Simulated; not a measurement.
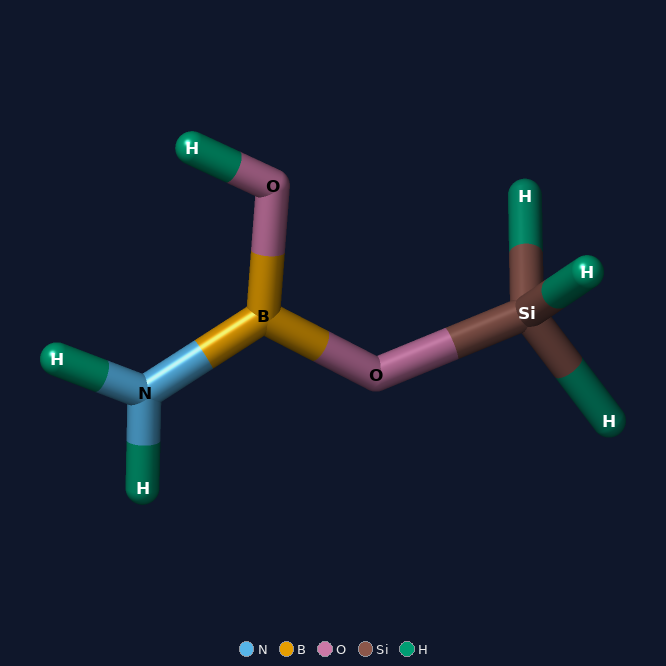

Starting geometry of the run.

Input file:

```yaml
crystal:
  periodic: [false, false, false]
  atoms:
    - {symbol: N, position_ang: [1.131875, 1.595104, -0.711502]}
    - {symbol: B, position_ang: [0.187694, 0.713935, -0.146229]}
    - {symbol: O, position_ang: [-0.985137, 1.122601, 0.446698]}
    - {symbol: O, position_ang: [0.437497, -0.633482, -0.180991]}
    - {symbol: Si, position_ang: [-0.459158, -1.891780, 0.385073]}
    - {symbol: H, position_ang: [1.973253, 1.245898, -1.132807]}
    - {symbol: H, position_ang: [1.041762, 2.593169, -0.736093]}
    - {symbol: H, position_ang: [-1.127097, 2.069350, 0.453328]}
    - {symbol: H, position_ang: [0.304034, -3.125443, 0.074068]}
    - {symbol: H, position_ang: [-0.655749, -1.793934, 1.854238]}
    - {symbol: H, position_ang: [-1.783475, -1.952316, -0.285182]}
basis:
  gaussian: {orbitals: def2-SVP}
hamiltonian: {xc: {name: BLYP}}
md: {timestep: 0.5 fs, n_steps: 20, ensemble: nvt_nose_hoover, temperature: 1500, initial_velocities: maxwell_boltzmann, seed: 597}
```

Command:

```sh
dft run in.yaml --threads 4 --pin off --events-out ev --progress --plain --max-ram 10444MiB
```

Output (its end):

```
mean field -14230.24809543 eV, -522.9519718983 hartree, gradient 2.5e-5 eV, S^2 0.000000; 1 other end points of the search recorded, 0 dependent functions left out
the calculation of the forces begins
reference -14230.24846004 eV, -522.9519852975 hartree; 24, 24 occupied and 80, 80 virtual orbitals, 1156 factors
md step    20: t =    10.00 fs  T =   628.5 K  F+E_penalty+E_count = -14230.24809543 eV  E_kin = 0.731167 eV  conserved = -14229.51903768 eV  (29 SCF iters)
Total energy: -14230.24846004 eV, -522.9519852975 hartree
Atom 0 at     1.139378     1.543702    -0.671970 Å, force    -0.493220     1.987565    -0.537681 eV/Å
Atom 1 at     0.175839     0.693728    -0.175145 Å, force     1.363791     0.064518     0.318083 eV/Å
Atom 2 at    -0.927123     1.103732     0.483844 Å, force    -0.941528     0.046114     1.528875 eV/Å
Atom 3 at     0.416367    -0.595750    -0.249960 Å, force     1.244404    -3.722431     0.230356 eV/Å
Atom 4 at    -0.448731    -1.858101     0.409261 Å, force    -1.088622    -1.334029    -0.601007 eV/Å
Atom 5 at     2.113048     1.573353    -0.862570 Å, force     1.034153    -0.711881    -0.386815 eV/Å
Atom 6 at     0.726943     2.449267    -0.770583 Å, force     0.172663     1.467106    -0.012639 eV/Å
Atom 7 at    -1.474870     1.560953    -0.121781 Å, force    -1.684914     1.332725    -0.947811 eV/Å
Atom 8 at     0.131640    -3.216012    -0.108852 Å, force    -0.063949     0.938585     0.554869 eV/Å
Atom 9 at    -0.782465    -1.861291     1.881604 Å, force     0.626253     0.059205    -0.021139 eV/Å
Atom 10 at    -1.814647    -1.776329    -0.198334 Å, force    -0.169031    -0.127477    -0.125092 eV/Å
Dipole moment:     0.079915     0.443733    -0.210540 e Å
```

The calculation finished and met its thresholds.

The calculation behind this (11 atoms in its input) took 25 s (wall time) on 4 threads of Intel Xeon Platinum 8375C. The host was shared with other jobs. The program was a development build.
